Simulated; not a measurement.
**triplet [AlClH3]− at 5 levels**

We compute a comparison of 5 runs (UB2PLYP/STO-3G, UCAM-B3LYP/STO-3G, UHSE06/STO-3G, UCCSDT(Q)/STO-3G, UCCSD(T)/STO-3G) of triplet [AlClH3]−. 

The calculation is run with an electronic-structure code.

### Step 1. Starting point

[AlClH3]− has 5 atoms, charge -1, and is taken as a triplet. As SMILES of the parent species, `[H][Al-]([H])([H])[Cl]`. The shape comes from GFN2-xTB, which is rough for such elements, and wasn't checked as a minimum. That shape belongs to the parent species and isn't relaxed for this state.

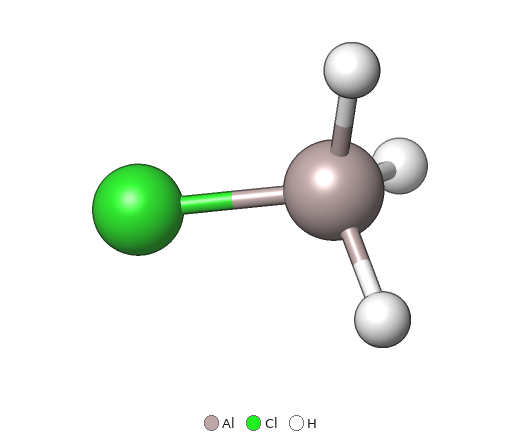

Viewed from a chosen angle; aluminium light grey, chlorine green, hydrogen white.

### Step 2. A single-point energy at UB2PLYP/STO-3G (run 1)

Input file job.yaml:

```yaml
crystal:
  periodic: [false, false, false]
  atoms:
    - {symbol: Al, position_ang: [-0.002450, 0.000420, -0.134210]}
    - {symbol: Cl, position_ang: [0.013850, -0.018360, 1.961810]}
    - {symbol: H, position_ang: [1.532100, 0.011680, -0.616990]}
    - {symbol: H, position_ang: [-0.775390, 1.334390, -0.590440]}
    - {symbol: H, position_ang: [-0.768110, -1.328130, -0.620160]}
basis:
  gaussian: {orbitals: STO-3G}
total_charge: -1
magnetization: {spin_polarized: true, initial_magnetization: 2}
hamiltonian: {xc: {name: B2PLYP}}
correlation: {frozen_orbitals: {Al: 5, Cl: 5, H: 0}}
accuracy: high
```

On the command line:

```sh
dft run job.yaml --threads 1 --pin off --max-ram 2610MiB --events-out events.jsonl --progress --plain --runs-dir runs
```

Standard output:

```text
Warning: RAYON_NUM_THREADS=1 ignored (pool sized by the plan → 1); use --threads N
Functional definition: B2PLYP
  name "B2PLYP"
  parameter a = 0.53
  parameter c = 0.27
  exchange = (1 - a)*b88_x + a*exact_x
  correlation = (1 - c)*lyp_c + c*(mp2_os + mp2_ss)
362 factors; integrals over basis functions are off by at most 1.3e-8 eV
mean field evaluation 1: about -18929.5745 eV, gradient 1.1e1 eV
mean field evaluation 2: about -18929.6189 eV, gradient 1.1e1 eV
mean field evaluation 4: about -18931.4507 eV, gradient 1.2e0 eV
mean field evaluation 8: about -18931.5815 eV, gradient 4.0e-1 eV
mean field evaluation 16: about -18931.6827 eV, gradient 4.9e-5 eV
mean field -18931.68265423 eV, -695.7265051876 hartree, gradient 2.2e-8 eV, S^2 2.003242; 2 other end points of the search recorded, 0 dependent functions left out
10 core orbitals not correlated: weight in the atoms' cores, before any rotation towards them, 0.999 or more for the frozen orbitals, at most 0.000 for the correlated occupied ones
reference -18931.68267234 eV, -695.7265058532 hartree; 8, 6 occupied and 3, 5 virtual orbitals, 362 factors
second order -1.14547603 eV of doubles, -0.00000000 eV of singles
Total energy: -18931.99195087 eV, -695.7378716294 hartree
```

Run time: 1.6 s. Hardware: 1 thread of Intel Xeon 6975P-C (Granite Rapids), shared host; peak memory 0.15 GiB.

### Step 3. The energy at UCAM-B3LYP/STO-3G (run 2)

Input file molecule.yaml:

```yaml
crystal:
  periodic: [false, false, false]
  atoms:
    - {symbol: Al, position_ang: [-0.002450, 0.000420, -0.134210]}
    - {symbol: Cl, position_ang: [0.013850, -0.018360, 1.961810]}
    - {symbol: H, position_ang: [1.532100, 0.011680, -0.616990]}
    - {symbol: H, position_ang: [-0.775390, 1.334390, -0.590440]}
    - {symbol: H, position_ang: [-0.768110, -1.328130, -0.620160]}
basis:
  gaussian:
    orbitals: STO-3G
hamiltonian:
  xc: {name: CAM-B3LYP}
accuracy: high
magnetization:
  spin_polarized: true
  initial_magnetization: 2
total_charge: -1
```

On the command line:

```sh
dft run molecule.yaml --threads 1 --pin off --max-ram 2610MiB --events-out events.jsonl --progress --plain --runs-dir runs
```

Standard output (excerpt; [...] marks lines left out):

```text
Warning: RAYON_NUM_THREADS=1 ignored (pool sized by the plan → 1); use --threads N
Functional definition: CAM-B3LYP
  name "CAM-B3LYP"
[...]
362 factors; integrals over basis functions are off by at most 1.3e-8 eV
158 factors; integrals over basis functions are off by at most 1.0e-9 eV
[...]
mean field -18939.79077878 eV, -696.0244732690 hartree, gradient 2.6e-8 eV, S^2 2.003629; 8 other end points of the search recorded, 0 dependent functions left out
reference -18939.79079238 eV, -696.0244737687 hartree; 18, 16 occupied and 3, 5 virtual orbitals, 362 factors
Total energy: -18939.79079238 eV, -696.0244737687 hartree
```

Run time: 5.1 s. Hardware: 1 thread of Intel Xeon 6975P-C (Granite Rapids), shared host; peak memory 0.15 GiB.

Runs 3 to 4 aren't shown in full; the table further down has their settings and results.

### Step 4. A single-point energy at UCCSD(T)/STO-3G (run 5)

job.yaml, as its differences from that of step 2:

```diff
@@ -9,7 +9,13 @@
 basis:
-  gaussian: {orbitals: STO-3G}
+  gaussian:
+    orbitals: STO-3G
 total_charge: -1
-magnetization: {spin_polarized: true, initial_magnetization: 2}
-hamiltonian: {xc: {name: B2PLYP}}
-correlation: {frozen_orbitals: {Al: 5, Cl: 5, H: 0}}
+magnetization:
+  spin_polarized: true
+  initial_magnetization: 2
+correlation:
+  method: ccsd_t
+  frozen_orbitals: {Al: 5, Cl: 5, H: 0}
 accuracy: high
+scf:
+  omitted_lower_state_checks: [cluster_reference, increment]
```

On the command line:

```sh
dft run job.yaml --threads 1 --pin off --max-ram 2610MiB --events-out events.jsonl --progress --plain --runs-dir runs
```

Standard output:

```text
Warning: RAYON_NUM_THREADS=1 ignored (pool sized by the plan → 1); use --threads N
[... 12 lines left out ...]
10 core orbitals not correlated: weight in the atoms' cores, before any rotation towards them, 0.999 or more for the frozen orbitals, at most 0.000 for the correlated occupied ones
[... 52 lines left out ...]
Total energy: -18909.99553092 eV, -694.9295181061 hartree
Checks for a lower state left out: cluster_reference, increment
```

Run time: 0.3 s. Hardware: 1 thread of Intel Xeon 6975P-C (Granite Rapids), shared host.

### Step 5. Overview of the runs

| run | level | frozen core orbitals | energy (Eh) | ⟨S²⟩ | wall time |
| --- | --- | --- | --- | --- | --- |
| 1 | UB2PLYP/STO-3G | 10 | -695.737872 | 2.003 | 1.6 s |
| 2 | UCAM-B3LYP/STO-3G | – | -696.024474 | 2.004 | 5.1 s |
| 3 | UHSE06/STO-3G | – | -695.799621 | 2.002 | 4.5 s |
| 4 | UCCSDT(Q)/STO-3G | 10 | -694.930553 | 2.003 | 0.89 s |
| 5 | UCCSD(T)/STO-3G | 10 | -694.929518 | 2.003 | 0.3 s |

### Step 6. Summary of results

| quantity | value |
| --- | --- |
| run 5: total energy | -694.92952 Eh |
| run 5: correlation energy (10 core orbitals frozen) | -47.3 mEh |
| run 5: (T) correction | -1.18 mEh |
| run 5: ⟨S²⟩ | 2.003 |
| run 5: T1 diagnostic | 0.044 |

What this shows: Totals of different functionals can't be ranked against each other. All runs together took 12 s, the longest 5.1 s.
